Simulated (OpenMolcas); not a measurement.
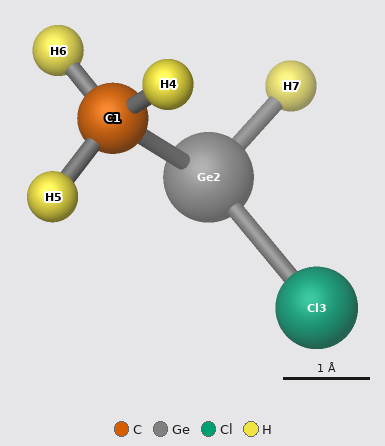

*The structure as given in the input (ball-and-stick view, seen at a tilt; atoms are numbered from 1 in the order of the input). Sticks mark near contacts.*

Bond lengths as drawn: Cl–Ge 2.17 Å, C–Ge 1.96 Å, C–H 1.09 to 1.25 Å and Ge–H 1.55 Å.

**CH4ClGe: single-point calculation (part 1 of 2)**

CH4ClGe, multiplicity 2, SMILES [CH3][GeH][Cl], computed with NEVPT2/def2-SVP (OpenMolcas 26.06).

A bond length was changed on purpose from its optimised value.

**Input**
```
* CH4ClGe NEVPT2

&GATEWAY
 BasLib = $CurrDir
 Coord = geom.xyz
 Basis = def2-SVP
 Group = NoSym

&SEWARD

&RASSCF
 FileOrb = $CurrDir/step2.RasOrb
 Spin = 2
 Nactel = 7 0 0
 Inactive = 26
 Ras2 = 7
 OrbListing = Nothing

&CASPT2
 PC-NEVPT2
 Frozen = 15
```

**File geom.xyz**
```
7

C     -0.596100     0.500966    -0.325321
Ge     0.842400    -0.822934    -0.246521
Cl     1.154000    -1.299134     1.846079
H     -0.296400     1.377066     0.253879
H     -1.646200     0.021400     0.160800
H     -0.772900     0.791966    -1.361621
H      2.198400    -0.261934    -0.753521
```

Machine: 1 thread of Intel Xeon @ 2.50GHz (Skylake/Cascade Lake), 160 GiB of memory available, shared host.

Launched with:
```bash
export MOLCAS_MEM=1860
pymolcas step6.input > step6.log
```

**Output**
```
--- Start Module: gateway ---

                                              &GATEWAY

                       available to each process: 1.9 GB of memory, 1 thread

 Basis Set     1 Label: C.DEF2-SVP
 Basis set is read from library:.
 basistype.tbl is not found

 Basis Set     2 Label: GE.DEF2-SVP
 Basis set is read from library:.
 basistype.tbl is not found

 Basis Set     3 Label: CL.DEF2-SVP
 Basis set is read from library:.
 basistype.tbl is not found

 Basis Set     4 Label: H.DEF2-SVP
 Basis set is read from library:.
 basistype.tbl is not found

++    Symmetry information:
      ---------------------

                    Character Table for C1

                             E
                    a        1  x, y, xy, Rz, z, xz, Ry, yz, Rx, I
--

++    Basis set information:
      ----------------------

      Basis set label: C.DEF2-SVP.........

      Electronic valence basis set:
      ------------------
      Associated Effective Charge   6.000000 au
      Associated Actual Charge      6.000000 au
      Nuclear Model: Point charge

      Shell  nPrim  nBasis  Cartesian Spherical Contaminant
         s       7       3        X
         p       4       2        X
         d       1       1                 X

      Basis set label: GE.DEF2-SVP.........

      Electronic valence basis set:
      ------------------
      Associated Effective Charge  32.000000 au
      Associated Actual Charge     32.000000 au
      Nuclear Model: Point charge

      Shell  nPrim  nBasis  Cartesian Spherical Contaminant
         s      14       5        X
         p      10       4        X
         d       6       3                 X

      Basis set label: CL.DEF2-SVP.........

      Electronic valence basis set:
      ------------------
      Associated Effective Charge  17.000000 au
      Associated Actual Charge     17.000000 au
      Nuclear Model: Point charge

      Shell  nPrim  nBasis  Cartesian Spherical Contaminant
         s      10       4        X
         p       7       3        X
         d       1       1                 X

      Basis set label: H.DEF2-SVP.........

      Electronic valence basis set:
      ------------------
      Associated Effective Charge   1.000000 au
      Associated Actual Charge      1.000000 au
      Nuclear Model: Point charge

      Shell  nPrim  nBasis  Cartesian Spherical Contaminant
         s       4       2        X
         p       1       1        X
--

++    Molecular structure info:
      -------------------------

                    ************************************************
                    **** Cartesian Coordinates / bohr, angstrom ****
                    ************************************************

     Center  Label                x              y              z                     x              y              z
        1      C1              -1.126466       0.946689      -0.614768             -0.596100       0.500966      -0.325321
        2      GE2              1.591905      -1.555120      -0.465857              0.842400      -0.822934      -0.246521
        3      CL3              2.180744      -2.455007       3.488584              1.154000      -1.299134       1.846079
        4      H4              -0.560115       2.602278       0.479762             -0.296400       1.377066       0.253879
        5      H5              -3.110867       0.040440       0.303868             -1.646200       0.021400       0.160800
        6      H6              -1.460569       1.496599      -2.573091             -0.772900       0.791966      -1.361621
        7      H7               4.154374      -0.494984      -1.423948              2.198400      -0.261934      -0.753521

                    ***************************************
                    *    InterNuclear Distances / bohr    *
                    ***************************************

               1 C1            2 GE2           3 CL3           4 H4            5 H5            6 H6
    1 C1       0.000000
    2 GE2      3.697399        0.000000
    3 CL3      6.272692        4.098064        0.000000
    4 H4       2.063910        4.775912        6.491645        0.000000
    5 H5       2.367071        5.025371        6.661143        3.619432        0.000000
    6 H6       2.061324        4.803230        8.100509        3.369459        3.622261        0.000000
    7 H7       5.533576        2.933952        5.645341        5.953448        7.487039        6.067497

               7 H7
    7 H7       0.000000

                    *******************************************
                    *    InterNuclear Distances / angstrom    *
                    *******************************************

               1 C1            2 GE2           3 CL3           4 H4            5 H5            6 H6
    1 C1       0.000000
    2 GE2      1.956579        0.000000
    3 CL3      3.319366        2.168602        0.000000
    4 H4       1.092174        2.527304        3.435230        0.000000
    5 H5       1.252600        2.659312        3.524925        1.915321        0.000000
    6 H6       1.090806        2.541760        4.286605        1.783041        1.916818        0.000000
    7 H7       2.928242        1.552580        2.987386        3.150429        3.961970        3.210781

               7 H7
    7 H7       0.000000

                    **************************************
                    *    Valence Bond Angles / degree    *
                    **************************************
                          Atom centers                 Phi
                      4 H4       1 C1       5 H5       109.35
                      4 H4       1 C1       6 H6       109.53
                      5 H5       1 C1       6 H6       109.57
--

            Nuclear Potential Energy            252.60514700 au

--- Stop Module: gateway /rc=_RC_ALL_IS_WELL_ ---

--- Start Module: seward ---

                                              &SEWARD

                       available to each process: 1.9 GB of memory, 1 thread

               SEWARD will generate:
                  Multipole Moment integrals up to order  2
                  Kinetic Energy integrals
                  Nuclear Attraction integrals (point charge)
                  One-Electron Hamiltonian integrals
                  Velocity integrals
                  Orbital angular momentum around (  1.4364  -1.4871   0.6159 )
                  Velocity quadrupole around (  1.4364  -1.4871   0.6159 )
                  Two-Electron Repulsion integrals

                   Integrals are discarded if absolute value <: 1.00E-14
                   Integral cutoff threshold is set to       <: 1.00E-16

            Nuclear Potential Energy            252.60514700 au

      Basis set specifications :
      Symmetry species         a
      Basis functions           84

--- Stop Module: seward /rc=_RC_ALL_IS_WELL_ ---
--- Module seward spent 3 seconds ---

--- Start Module: rasscf ---

                                              &RASSCF

                       available to each process: 1.9 GB of memory, 1 thread

      Header of the ONEINT file:
      --------------------------

      OrdInt status: non-squared

      Cartesian coordinates in angstrom:
      -----------------------------------------------------
      No.  Label        X            Y            Z
      -----------------------------------------------------
       1   C1        -0.59610000   0.50096600  -0.32532100
       2   GE2        0.84240000  -0.82293400  -0.24652100
       3   CL3        1.15400000  -1.29913400   1.84607900
       4   H4        -0.29640000   1.37706600   0.25387900
       5   H5        -1.64620000   0.02140000   0.16080000
       6   H6        -0.77290000   0.79196600  -1.36162100
       7   H7         2.19840000  -0.26193400  -0.75352100
      -----------------------------------------------------
      Nuclear repulsion energy =  252.60514700

++    Wave function specifications:
      -----------------------------

      Number of closed shell electrons          52
      Number of electrons in active shells       7
      Max number of holes in RAS1 space          0
      Max nr of electrons in RAS3 space          0
      Number of inactive orbitals               26
      Number of active orbitals                  7
      Number of secondary orbitals              51
      Spin quantum number                      0.5
      State symmetry                             1
--

++    Orbital specifications:
      -----------------------

      Symmetry species                           1
                                                 a
      Frozen orbitals                            0
      Inactive orbitals                         26
      Active orbitals                            7
      RAS1 orbitals                              0
      RAS2 orbitals                              7
      RAS3 orbitals                              0
      Secondary orbitals                        51
      Deleted orbitals                           0
      Number of basis functions                 84
--

++    CI expansion specifications:
      ----------------------------

      Number of CSFs                           784
      Number of determinants                  1225
      Number of root(s) required                 1
      Root chosen for geometry opt.              1
      CI root used                               1

      highest root included in the CI            1
      max. size of the explicit Hamiltonian    200
--

++    Optimization specifications:
      ----------------------------

      RASSCF algorithm: Conventional
      Maximum number of macro iterations       200
      Maximum number of SX iterations          100
      Threshold for RASSCF energy            1.000E-08
      Threshold for max MO rotation          1.000E-01
      Threshold for max BLB element          1.000E-04
      Level shift parameter                  5.000E-01
      Make Quasi-Newton update
--

      The MO-coefficients are taken from the file:
      step2.RasOrb
      Title: RASSCF average (pseudo-natural) orbitals

      Total molecular charge    0.00

      ************************************************************************************************************************
      *                                            Wave function control section                                             *
      ************************************************************************************************************************

                                         RASSCF iterations: Energy and convergence statistics
                                         ----------------------------------------------------
```

Time and hardware: the OpenMolcas run behind this (7 atoms in its input) took 9.6 s of wall time on one thread of Intel Xeon Platinum 8259CL (Skylake/Cascade Lake). The machine was shared with other jobs.
